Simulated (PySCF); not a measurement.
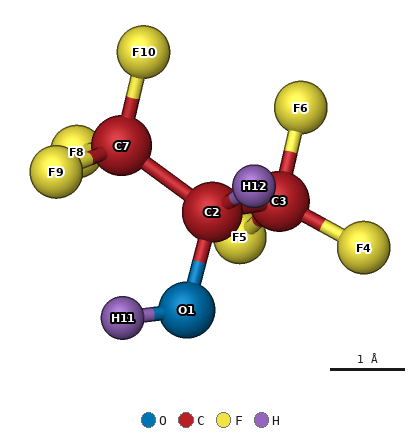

*The input geometry (ball-and-stick view, seen at a tilt; atoms are numbered from 1 in the order of the input).*

Bond lengths as drawn: C–C 1.54 to 1.55 Å, C–F 1.33 to 1.34 Å, C–H 1.10 Å, C–O 1.39 Å and H–O 0.97 Å.

## C3H2F6O: geometry relaxation

C3H2F6O ((CF3)2CHOH (HFIP)), computed with PBE0-D3(BJ)/def2-SVP geometry optimisation, gas phase (PySCF 2.14.0).

### Input
```
{"job": {"kind": "geom", "xc": "PBE0", "basis": "def2-SVP", "d3": "d3bj", "grid": 1, "maxiter": 40}, "charge": 0, "multiplicity": 1}
O     -0.124013     0.967572    -1.330344
C     -0.096736     0.489422    -0.029570
C     -0.778974    -0.892533    -0.046688
F     -2.074902    -0.765022    -0.327770
F     -0.249442    -1.714916    -0.941027
F     -0.694847    -1.484511     1.149389
C      1.346061     0.386497     0.515468
F      2.059229    -0.589053    -0.031762
F      1.986473     1.539277     0.255662
F      1.365466     0.220474     1.837590
H      0.639210     1.533930    -1.510746
H     -0.661992     1.123690     0.676626
```

The first line tells a small driver script what to run in PySCF; the rest is the geometry in Å.

Run on 1 CPU thread, shared host.

Run as:
```bash
OMP_NUM_THREADS=1 python <driver script> task.json out
```

### Log
```
step   0  E = -788.45378601  max force = 0.009932
step   1  E = -788.42845256  max force = 0.089320
step   2  E = -788.45109133  max force = 0.034522
step   3  E = -788.45449268  max force = 0.012074
step   4  E = -788.45527603  max force = 0.002797
step   5  E = -788.45559215  max force = 0.002391
step   6  E = -788.45602299  max force = 0.005438
step   7  E = -788.45621395  max force = 0.002841
step   8  E = -788.45628566  max force = 0.000648
step   9  E = -788.45630388  max force = 0.001043
step  10  E = -788.45630377  max force = 0.001795
step  11  E = -788.45630115  max force = 0.001438
step  12  E = -788.45630283  max force = 0.000570
step  13  E = -788.45630712  max force = 0.000366
optimisation converged
```

### Trajectory as extended XYZ (Å, eV, eV/Å), 14 frames, from step=0 to step=13
```
12
Properties=species:S:1:pos:R:3:forces:R:3 step=0 energy=-21454.92033
O    -0.1240    0.9676   -1.3303    0.1156  -0.0295  -0.0509
C    -0.0967    0.4894   -0.0296    0.4787  -0.5107  -0.2168
C    -0.7790   -0.8925   -0.0467   -0.3386  -0.2381   0.1623
F    -2.0749   -0.7650   -0.3278    0.1108   0.2106  -0.0647
F    -0.2494   -1.7149   -0.9410    0.0907   0.2174  -0.0284
F    -0.6948   -1.4845    1.1494    0.1337   0.2148   0.0023
C     1.3461    0.3865    0.5155    0.0691   0.1540   0.4141
F     2.0592   -0.5890   -0.0318   -0.1941   0.0218  -0.1047
F     1.9865    1.5393    0.2557   -0.1369  -0.0031  -0.1840
F     1.3655    0.2205    1.8376   -0.1866  -0.0132  -0.2516
H     0.6392    1.5339   -1.5108   -0.1618  -0.0399   0.2456
H    -0.6620    1.1237    0.6766    0.0193   0.0160   0.0767
12
Properties=species:S:1:pos:R:3:forces:R:3 step=1 energy=-21454.23097
O    -0.0128    1.0012   -1.2948   -0.1584  -0.0272  -0.2568
C    -0.0328    0.4710   -0.0156   -0.3233   1.5571  -0.6443
C    -0.8237   -0.7507   -0.0369    1.1491  -0.1415   1.2525
F    -2.0131   -0.4703   -0.3245   -4.5930   0.9554  -0.7042
F    -0.3996   -1.5549   -0.9317    1.2363  -2.5676  -1.7038
F    -0.7982   -1.3136    1.1683    0.0128  -0.7364   0.5720
C     1.3161    0.2328    0.4805   -0.6559   0.6377   1.3355
F     1.8786   -0.7206   -0.1240    1.9472  -3.3106  -1.5527
F     2.0104    1.2981    0.2092    1.6913   2.3785   0.2320
F     1.3269   -0.0064    1.7797    0.2827   0.1850   0.7572
H     0.7817    1.5344   -1.4054   -0.0834   0.0897   0.0647
H    -0.5158    1.0940    0.7137   -0.5053   0.9797   0.6479
12
Properties=species:S:1:pos:R:3:forces:R:3 step=2 energy=-21454.84700
O    -0.0740    0.9738   -1.3150   -0.0382  -0.0807  -0.1451
C    -0.0679    0.4720   -0.0246    0.0056   0.4748  -0.2233
C    -0.8015   -0.8377   -0.0398    0.4949   0.1338   0.4705
F    -2.0483   -0.6314   -0.3293   -1.7752   0.2268  -0.2493
F    -0.3130   -1.6525   -0.9334    0.5112  -0.9383  -0.5958
F    -0.7350   -1.4024    1.1659   -0.0039  -0.3061   0.2198
C     1.3362    0.3235    0.4997   -0.4060   0.3296   0.3812
F     1.9811   -0.6463   -0.0766    0.7769  -1.1189  -0.5337
F     1.9873    1.4485    0.2185    0.5233   0.7499   0.0859
F     1.3549    0.1311    1.8081    0.0962   0.1159   0.3068
H     0.7014    1.5302   -1.4467   -0.0584   0.1005   0.0754
H    -0.6054    1.1060    0.6906   -0.1264   0.3126   0.2076
12
Properties=species:S:1:pos:R:3:forces:R:3 step=3 energy=-21454.93956
O    -0.0764    0.9753   -1.3179    0.0025  -0.1110  -0.0409
C    -0.0670    0.4752   -0.0259    0.0319   0.1095  -0.1648
C    -0.8180   -0.8468   -0.0440    0.1858  -0.0085   0.2366
F    -2.0845   -0.6344   -0.3339   -0.6209   0.1229  -0.0733
F    -0.3308   -1.6793   -0.9411    0.1996  -0.3106  -0.1550
F    -0.7572   -1.4217    1.1614    0.0034  -0.0630  -0.0300
C     1.3540    0.3326    0.5032   -0.1294   0.0958   0.2067
F     2.0157   -0.6484   -0.0713    0.2623  -0.4449  -0.2094
F     2.0132    1.4661    0.2270    0.1269   0.2542   0.0379
F     1.3749    0.1475    1.8158    0.0132   0.0723   0.0346
H     0.6974    1.5340   -1.4488   -0.0470   0.1117   0.0608
H    -0.6054    1.1147    0.6928   -0.0283   0.1715   0.0969
12
Properties=species:S:1:pos:R:3:forces:R:3 step=4 energy=-21454.96088
O    -0.0712    0.9691   -1.3266    0.0724  -0.1438  -0.0318
C    -0.0605    0.4739   -0.0338   -0.0650   0.0429  -0.0436
C    -0.8253   -0.8498   -0.0417    0.0341   0.0097   0.0833
F    -2.1011   -0.6256   -0.3347   -0.0319  -0.0183  -0.0243
F    -0.3348   -1.7025   -0.9277   -0.0391  -0.0007  -0.0131
F    -0.7701   -1.4184    1.1659   -0.0271   0.0244  -0.0451
C     1.3645    0.3253    0.5009   -0.0312   0.0001   0.0161
F     2.0233   -0.6776   -0.0627    0.0344   0.0154   0.0247
F     2.0313    1.4581    0.2171    0.0382  -0.0196  -0.0016
F     1.3785    0.1618    1.8163    0.0286  -0.0037  -0.0356
H     0.6742    1.5701   -1.4383   -0.0579   0.0883   0.0455
H    -0.5929    1.1304    0.6825    0.0445   0.0055   0.0256
12
Properties=species:S:1:pos:R:3:forces:R:3 step=5 energy=-21454.96948
O    -0.0589    0.9511   -1.3366    0.1061  -0.1216  -0.0235
C    -0.0522    0.4688   -0.0403   -0.0523   0.0101   0.0415
C    -0.8340   -0.8482   -0.0382   -0.0671  -0.0147  -0.0284
F    -2.1094   -0.6120   -0.3406    0.1229  -0.0001   0.0140
F    -0.3538   -1.7173   -0.9164   -0.0255   0.0841   0.0423
F    -0.7941   -1.4084    1.1721    0.0115   0.0513  -0.0171
C     1.3752    0.3179    0.4991    0.1017  -0.0648  -0.0772
F     2.0356   -0.6965   -0.0481   -0.0893   0.0821   0.0313
F     2.0532    1.4427    0.2037   -0.0649  -0.0370  -0.0179
F     1.3900    0.1719    1.8158   -0.0341  -0.0219   0.0067
H     0.6418    1.6075   -1.4254   -0.0579   0.0657   0.0237
H    -0.5776    1.1374    0.6722    0.0489  -0.0332   0.0046
12
Properties=species:S:1:pos:R:3:forces:R:3 step=6 energy=-21454.98120
O    -0.0229    0.9147   -1.3552    0.0996  -0.0097  -0.0308
C    -0.0328    0.4613   -0.0506   -0.0472  -0.0466   0.1042
C    -0.8461   -0.8364   -0.0304   -0.1207   0.0429  -0.1399
F    -2.1159   -0.5736   -0.3518    0.2797  -0.0476   0.0590
F    -0.3780   -1.7338   -0.8884   -0.0693   0.1293   0.0865
F    -0.8300   -1.3705    1.1894   -0.0025   0.0092   0.0247
C     1.3930    0.2936    0.4944    0.1054  -0.0814  -0.1939
F     2.0381   -0.7438   -0.0330   -0.1355   0.2072   0.0780
F     2.0872    1.4051    0.1810   -0.0947  -0.1245   0.0284
F     1.3990    0.1707    1.8132   -0.0056  -0.0342   0.0440
H     0.5669    1.6763   -1.4059   -0.0454   0.0012  -0.0162
H    -0.5428    1.1512    0.6545    0.0362  -0.0457  -0.0438
12
Properties=species:S:1:pos:R:3:forces:R:3 step=7 energy=-21454.98640
O     0.0079    0.8945   -1.3674    0.0350   0.0222  -0.0187
C    -0.0192    0.4588   -0.0568    0.0015  -0.0505   0.0879
C    -0.8532   -0.8223   -0.0271   -0.1028   0.0272  -0.1011
F    -2.1133   -0.5423   -0.3601    0.1461  -0.0119   0.0308
F    -0.3967   -1.7369   -0.8703   -0.0116   0.0598   0.0255
F    -0.8558   -1.3418    1.1986    0.0145  -0.0083   0.0572
C     1.4009    0.2745    0.4946    0.0857  -0.0088  -0.1256
F     2.0363   -0.7665   -0.0295   -0.0831   0.0974   0.0201
F     2.1065    1.3781    0.1881   -0.0651  -0.0617   0.0167
F     1.4002    0.1495    1.8142   -0.0251  -0.0392   0.0653
H     0.5232    1.7084   -1.4073   -0.0101  -0.0174  -0.0109
H    -0.5209    1.1609    0.6401    0.0151  -0.0088  -0.0472
12
Properties=species:S:1:pos:R:3:forces:R:3 step=8 energy=-21454.98835
O     0.0275    0.8896   -1.3720   -0.0112  -0.0099  -0.0140
C    -0.0127    0.4597   -0.0587    0.0219  -0.0089   0.0333
C    -0.8574   -0.8116   -0.0285   -0.0180   0.0261  -0.0181
F    -2.1100   -0.5213   -0.3665   -0.0005   0.0011   0.0054
F    -0.4052   -1.7310   -0.8667    0.0078  -0.0125  -0.0081
F    -0.8674   -1.3264    1.2008   -0.0027  -0.0142   0.0093
C     1.4010    0.2623    0.4978   -0.0031   0.0194  -0.0220
F     2.0295   -0.7729   -0.0377    0.0078  -0.0086  -0.0185
F     2.1119    1.3651    0.2113   -0.0110  -0.0062   0.0235
F     1.3901    0.1163    1.8172   -0.0018  -0.0102   0.0196
H     0.5199    1.7167   -1.4105    0.0144   0.0001   0.0066
H    -0.5114    1.1684    0.6307   -0.0036   0.0239  -0.0170
12
Properties=species:S:1:pos:R:3:forces:R:3 step=9 energy=-21454.98884
O     0.0405    0.8901   -1.3724   -0.0135  -0.0068  -0.0124
C    -0.0097    0.4613   -0.0586    0.0102  -0.0034  -0.0018
C    -0.8619   -0.8044   -0.0338    0.0139  -0.0014   0.0347
F    -2.1104   -0.5072   -0.3749   -0.0536   0.0160  -0.0161
F    -0.4113   -1.7248   -0.8713    0.0148  -0.0245  -0.0237
F    -0.8791   -1.3220    1.1950   -0.0033  -0.0061  -0.0056
C     1.3992    0.2547    0.5026   -0.0310   0.0167   0.0429
F     2.0279   -0.7727   -0.0450    0.0283  -0.0370  -0.0214
F     2.1119    1.3601    0.2366    0.0195   0.0246   0.0077
F     1.3810    0.0899    1.8206    0.0032  -0.0076  -0.0070
H     0.5356    1.7156   -1.4080    0.0158   0.0057   0.0047
H    -0.5079    1.1742    0.6262   -0.0044   0.0237  -0.0021
12
Properties=species:S:1:pos:R:3:forces:R:3 step=10 energy=-21454.98884
O     0.0697    0.8932   -1.3723   -0.0085   0.0025   0.0062
C    -0.0038    0.4646   -0.0584   -0.0012   0.0125  -0.0406
C    -0.8727   -0.7897   -0.0481    0.0502  -0.0206   0.0702
F    -2.1130   -0.4748   -0.4002   -0.0709   0.0149  -0.0236
F    -0.4237   -1.7109   -0.8859    0.0038  -0.0241  -0.0179
F    -0.9087   -1.3144    1.1782   -0.0117   0.0085  -0.0407
C     1.3952    0.2385    0.5168   -0.0473  -0.0053   0.0923
F     2.0257   -0.7765   -0.0509    0.0355  -0.0483  -0.0134
F     2.1147    1.3471    0.2897    0.0376   0.0385  -0.0043
F     1.3595    0.0381    1.8304    0.0050   0.0089  -0.0416
H     0.5739    1.7137   -1.4001    0.0103   0.0033   0.0034
H    -0.5010    1.1859    0.6181   -0.0026   0.0093   0.0101
12
Properties=species:S:1:pos:R:3:forces:R:3 step=11 energy=-21454.98877
O     0.0935    0.8983   -1.3709   -0.0010   0.0069   0.0138
C     0.0009    0.4670   -0.0588   -0.0086   0.0135  -0.0490
C    -0.8811   -0.7786   -0.0623    0.0356  -0.0307   0.0532
F    -2.1152   -0.4496   -0.4250   -0.0446   0.0151  -0.0222
F    -0.4330   -1.7006   -0.9003    0.0010  -0.0061  -0.0105
F    -0.9353   -1.3099    1.1603   -0.0048   0.0145  -0.0294
C     1.3915    0.2256    0.5302   -0.0333  -0.0169   0.0740
F     2.0234   -0.7850   -0.0454    0.0189  -0.0260   0.0032
F     2.1194    1.3339    0.3268    0.0319   0.0251  -0.0092
F     1.3402    0.0071    1.8400    0.0024   0.0110  -0.0383
H     0.6073    1.7132   -1.3903    0.0048  -0.0007   0.0005
H    -0.4958    1.1935    0.6130   -0.0022  -0.0058   0.0140
12
Properties=species:S:1:pos:R:3:forces:R:3 step=12 energy=-21454.98882
O     0.1239    0.9073   -1.3682    0.0100   0.0068   0.0176
C     0.0065    0.4699   -0.0602   -0.0047   0.0123  -0.0293
C    -0.8908   -0.7655   -0.0835    0.0064  -0.0117  -0.0074
F    -2.1166   -0.4181   -0.4623    0.0168  -0.0056  -0.0014
F    -0.4417   -1.6873   -0.9224   -0.0115   0.0163   0.0099
F    -0.9695   -1.3045    1.1333   -0.0028   0.0077  -0.0061
C     1.3854    0.2094    0.5498    0.0094  -0.0201   0.0051
F     2.0182   -0.8026   -0.0253   -0.0155   0.0141   0.0201
F     2.1282    1.3131    0.3679    0.0000  -0.0058  -0.0100
F     1.3116   -0.0203    1.8554   -0.0070   0.0100  -0.0054
H     0.6518    1.7135   -1.3749   -0.0003  -0.0044  -0.0028
H    -0.4912    1.1999    0.6077   -0.0009  -0.0198   0.0097
12
Properties=species:S:1:pos:R:3:forces:R:3 step=13 energy=-21454.98893
O     0.1294    0.9086   -1.3680    0.0061   0.0047   0.0092
C     0.0074    0.4702   -0.0611   -0.0020   0.0060  -0.0158
C    -0.8913   -0.7642   -0.0875   -0.0036  -0.0044  -0.0188
F    -2.1159   -0.4151   -0.4693    0.0178  -0.0017   0.0007
F    -0.4420   -1.6861   -0.9258   -0.0029   0.0116   0.0060
F    -0.9742   -1.3037    1.1285    0.0005   0.0032   0.0058
C     1.3839    0.2077    0.5536    0.0091  -0.0105  -0.0114
F     2.0166   -0.8067   -0.0174   -0.0141   0.0121   0.0177
F     2.1297    1.3096    0.3714   -0.0041  -0.0113  -0.0051
F     1.3052   -0.0192    1.8590   -0.0047   0.0088   0.0067
H     0.6584    1.7141   -1.3726    0.0012  -0.0033  -0.0015
H    -0.4913    1.1996    0.6066   -0.0032  -0.0153   0.0066
```

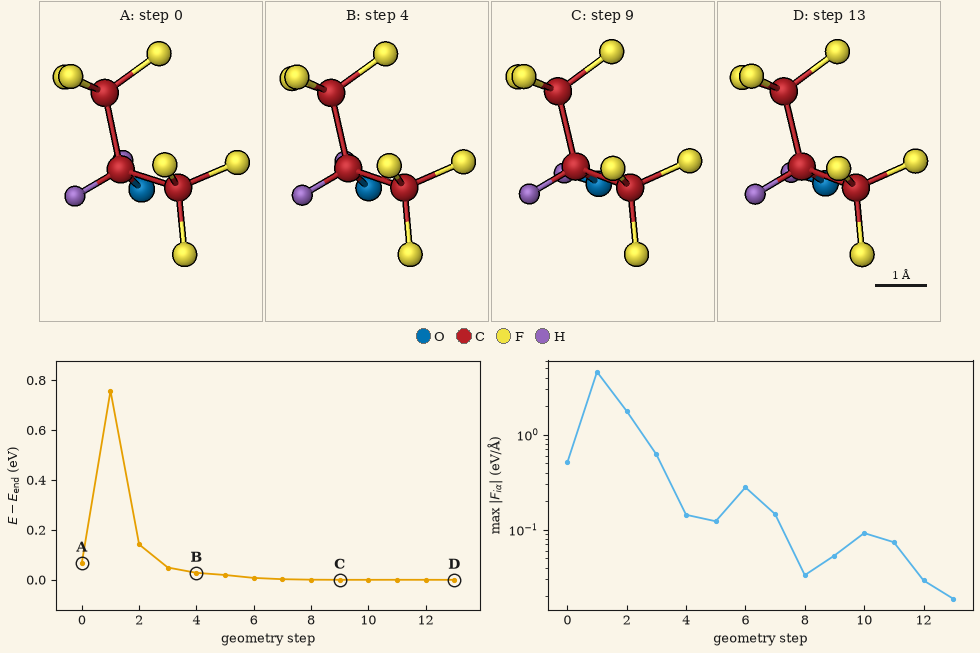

*Frames of the relaxation (ball-and-stick view, seen at a tilt) above the curves, on which the letters mark them (steps are counted from 0).*

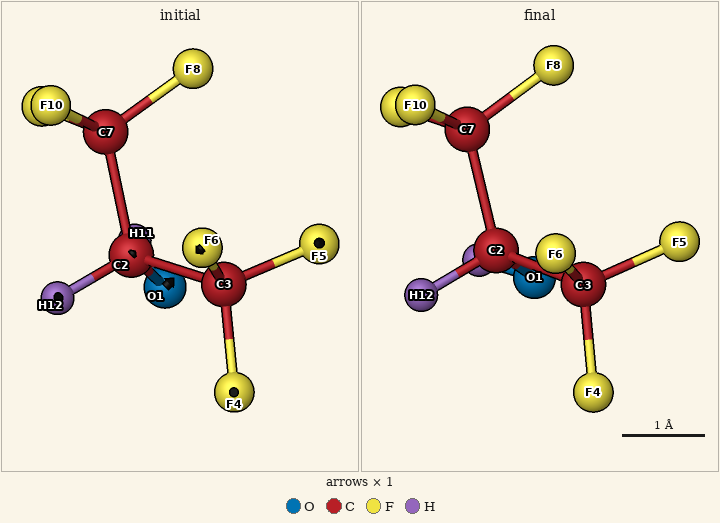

*Before (left) and after (right) the relaxation, at one scale (ball-and-stick view, seen at a tilt). The black arrows give the displacements, at true length.*

Over 13 geometry steps the energy falls by 0.069 eV. The largest force component goes from 0.51 to 0.019 eV/Å. The atom that moves furthest after the best rigid fit is H11 (0.31 Å). Largest moves by element: H 0.31 Å, O 0.17 Å, F 0.11 Å, C 0.08 Å. Among the contacts that change: C2–C7 1.546 → 1.530 Å, C2–C3 1.541 → 1.527 Å, C3–F6 1.337 → 1.333 Å. Among the angles that change: C2–O1–H11 111.2° → 108.5°, C3–C2–C7 110.9° → 113.4°. (Atoms are counted from 1 in the order of the input.)

### Key numbers

| quantity | value |
| --- | --- |
| outcome | converged |
| total energy | −788.456307 hartree |
| dipole moment | 2.43 D |
| point group | C1 |
| wall time | 1.9 min |
| peak memory | 0.61 GiB |

Hardware: one thread of Intel Xeon 6975P-C. The machine was shared with other jobs.
